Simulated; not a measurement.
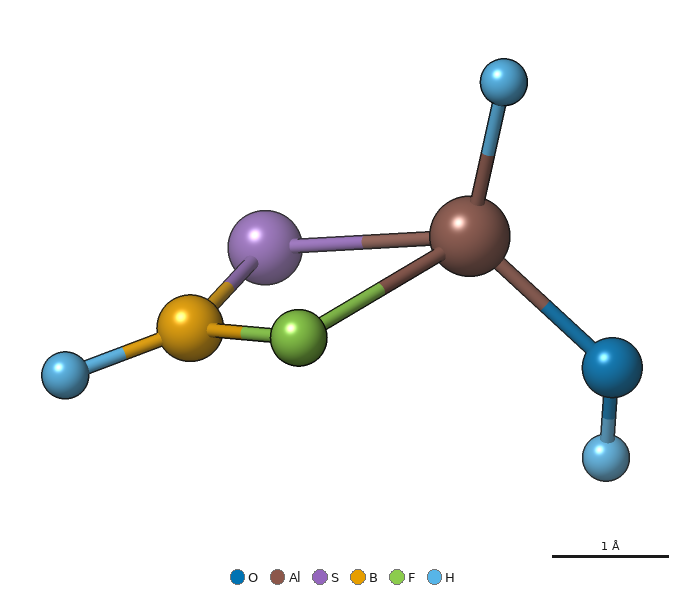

The structure as it stands in the input.

The calculation was set up as follows.

```yaml
crystal:
  periodic: [false, false, false]
  atoms:
    - {symbol: O, position_ang: [-0.584068, 1.982852, 0.426894]}
    - {symbol: Al, position_ang: [0.533238, 0.838638, -0.117373]}
    - {symbol: S, position_ang: [0.881894, -1.008201, 1.172492]}
    - {symbol: B, position_ang: [-0.121410, -1.624574, -0.119442]}
    - {symbol: F, position_ang: [-0.509728, -0.638921, -1.050964]}
    - {symbol: H, position_ang: [-1.200855, 1.848459, 1.143173]}
    - {symbol: H, position_ang: [1.619122, 1.261143, -1.164659]}
    - {symbol: H, position_ang: [-0.525993, -2.716494, -0.345822]}
basis:
  gaussian: {orbitals: def2-SVP}
hamiltonian: {xc: {name: r2SCAN}, dispersion: d3bjatm}
md: {timestep: 1 fs, n_steps: 50, ensemble: nvt_langevin, temperature: 700, initial_velocities: maxwell_boltzmann, friction: 0.01, seed: 559}
```

It was started with:

```sh
dft run in.yaml --threads 2 --pin off --events-out ev --progress --plain --max-ram 4352MiB
```

What the program printed (its end):

```
mean field -22911.82053338 eV, -841.9938744121 hartree, gradient 1.2e-5 eV, S^2 0.000000; 1 other end points of the search recorded, 0 dependent functions left out
the calculation of the forces begins
reference -22911.82054505 eV, -841.9938748407 hartree; 27, 27 occupied and 66, 66 virtual orbitals, 1017 factors
md step    50: t =    50.00 fs  T =   466.5 K  F+E_penalty+E_count = -22911.86698890 eV  E_kin = 0.482424 eV  (29 SCF iters, 3 dispersion substeps)
Total energy: -22911.86700057 eV, -841.9955820496 hartree
Atom 0 at    -0.466102     2.041079     0.514622 Å, force     0.793122     0.015592    -1.201923 eV/Å
Atom 1 at     0.558404     0.958576    -0.220924 Å, force     1.800844    -0.936339     0.270564 eV/Å
Atom 2 at     0.901042    -1.145899     1.103172 Å, force    -0.545223     0.908809    -0.483494 eV/Å
Atom 3 at    -0.288446    -1.477237    -0.142151 Å, force    -0.311020    -3.219613     1.305024 eV/Å
Atom 4 at    -0.321434    -0.577762    -1.141010 Å, force    -0.499535     2.569340    -2.253120 eV/Å
Atom 5 at    -1.122567     2.214026     1.149061 Å, force    -1.100635     0.200947     1.067768 eV/Å
Atom 6 at     1.817729     1.437238    -1.180141 Å, force    -0.954003    -0.252846     0.516152 eV/Å
Atom 7 at    -1.078129    -2.417123    -0.442203 Å, force     0.816450     0.714109     0.779030 eV/Å
Dipole moment:    -0.397478     0.194266    -0.082410 e Å
```

The calculation finished and met its thresholds.

Run time: the run behind this (8 atoms in its input) took 3 min (wall time) on 2 threads of Arm Neoverse V1. The host was shared, and the program was a development build.
